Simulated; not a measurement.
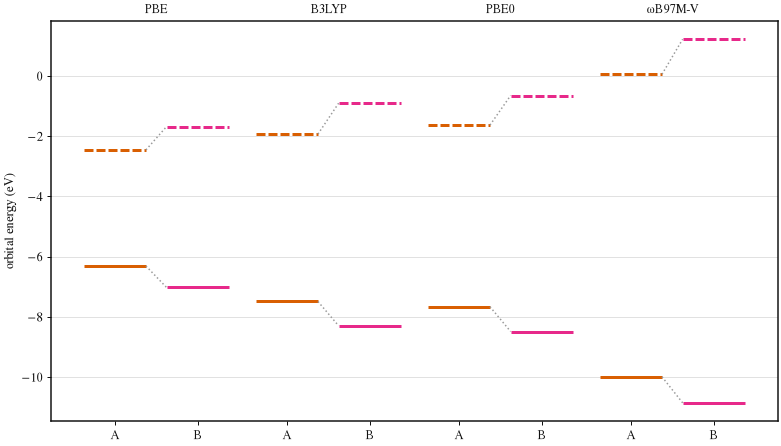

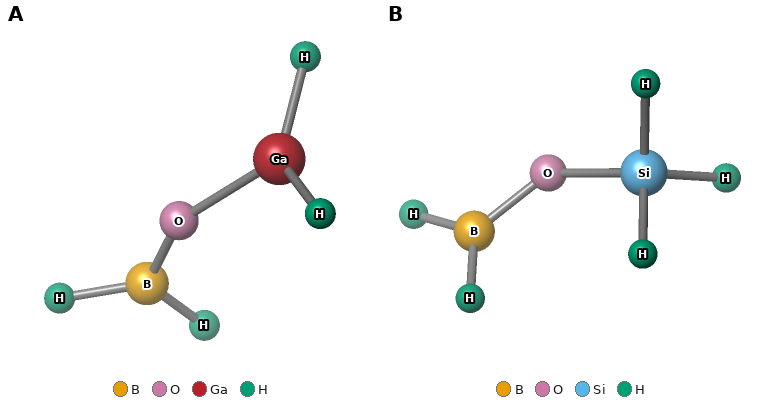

One change: A, GaBH₄O (SMILES B[O][GaH2]), becomes B, BSiH₅O (SMILES BO[SiH3]). GaH₂ on O is replaced by SiH₃. HOMO (solid) and LUMO (dashed) computed in def2-TZVPP at PBE0-D4/def2-TZVP geometries, both minima by their frequencies, gas phase. Empty levels above zero depend strongly on the basis.

Q: What does the change do to HOMO and LUMO?

A: PBE: the HOMO falls by 0.71 eV, the LUMO rises by 0.78 eV, and the separation goes from 3.86 to 5.35 eV. B3LYP: the HOMO falls by 0.81 eV, the LUMO rises by 1.03 eV, and the separation goes from 5.56 to 7.39 eV. PBE0: the HOMO falls by 0.82 eV, the LUMO rises by 0.98 eV, and the separation goes from 6.03 to 7.84 eV. ωB97M-V: the HOMO falls by 0.86 eV, the LUMO rises by 1.16 eV, and the separation goes from 10.05 to 12.08 eV.

Q: Do the functionals agree on the effect?

A: They agree on the direction for both levels; the HOMO shift lies between −0.86 and −0.71 eV and the LUMO shift between 0.78 and 1.16 eV, while the separations themselves differ by up to 6.7 eV between functionals.
